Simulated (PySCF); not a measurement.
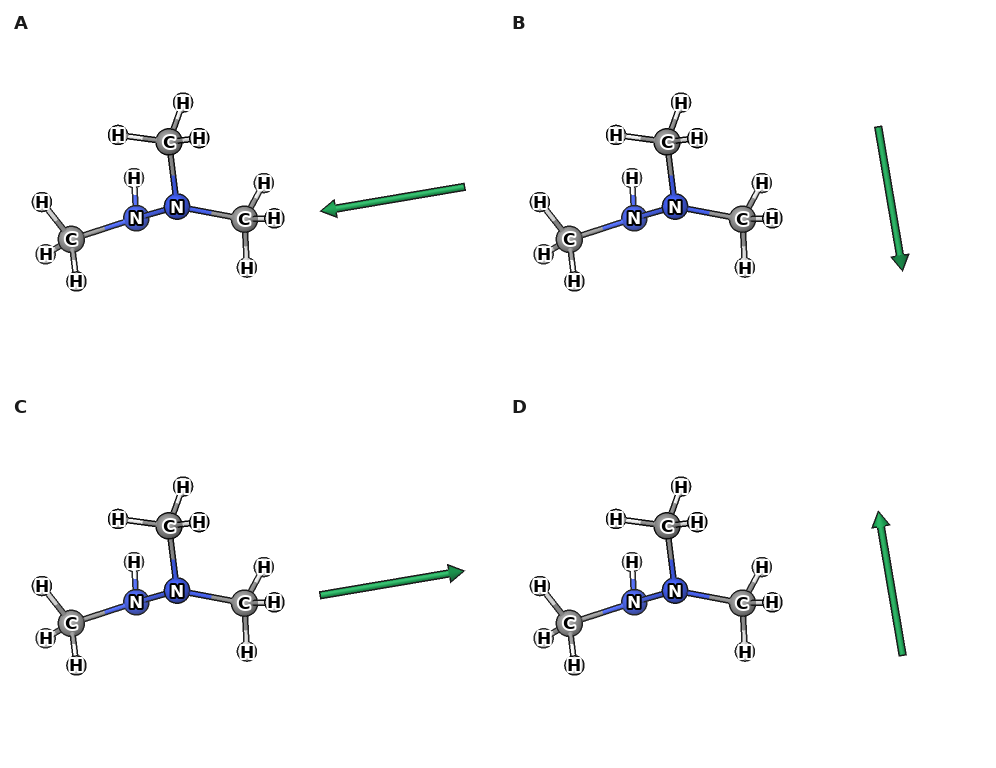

The same molecule four times, each with an arrow. The computed structure is the end point of a GFN2-xTB optimisation. No frequency run is at hand to confirm it as a minimum. Properties computed with B3LYP/def2-SVPD, gas phase (PySCF 2.14.0).

### Which arrow points along the dipole moment, from the negative to the positive end?

D. The dipole moment is 1.23 D.

Timing: the TDDFT B3LYP/def2-SVPD run behind this (15 atoms in its input) took 50 s of wall time on one thread (processor not recorded).
